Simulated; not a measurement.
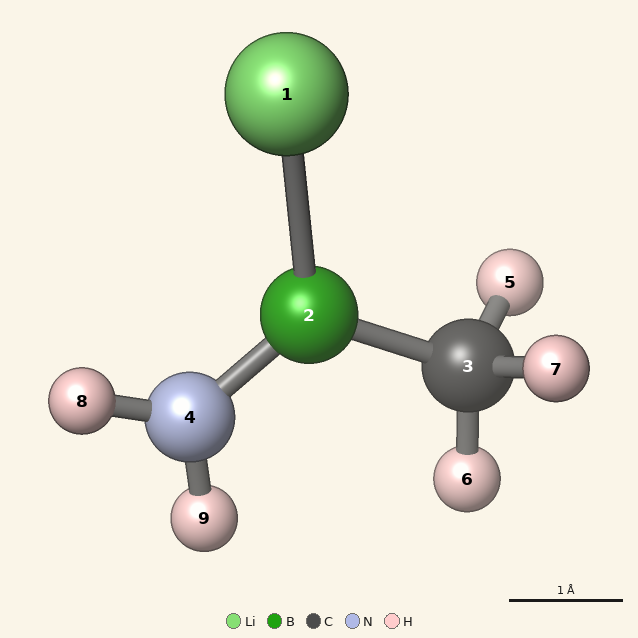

Orthographic view. Atoms fade into the background with distance from the viewer. The geometry was computed by an optimisation with PBE-D4/def2-SVP. No frequency run is at hand to confirm it as a minimum.

Write a Z-matrix (Å, degrees) in the order of the atom numbers, with these reference atoms: 2 to 1; 3 to 2, 1; 4 to 2, 3, 1; 5 to 3, 2, 4; 6 to 3, 5, 2; 7 to 3, 5, 6; 8 to 4, 2, 3; 9 to 4, 8, 2.

```
Li 
B    1   2.232
C    2   1.600   1   120.1
N    2   1.411   3   115.5   1   179.7
H    3   1.113   2   110.8   4   120.6
H    3   1.120   5   107.5   2   125.3
H    3   1.113   5   105.2   6   114.5
H    4   1.019   2   124.9   3  -179.7
H    4   1.031   8   112.7   2   179.9
```

A run of the calculation behind this (9 atoms in its input) took 58 s (wall time) on 2 threads of Intel Xeon at 2.5 GHz. The host was shared with other jobs. The program was a development build.
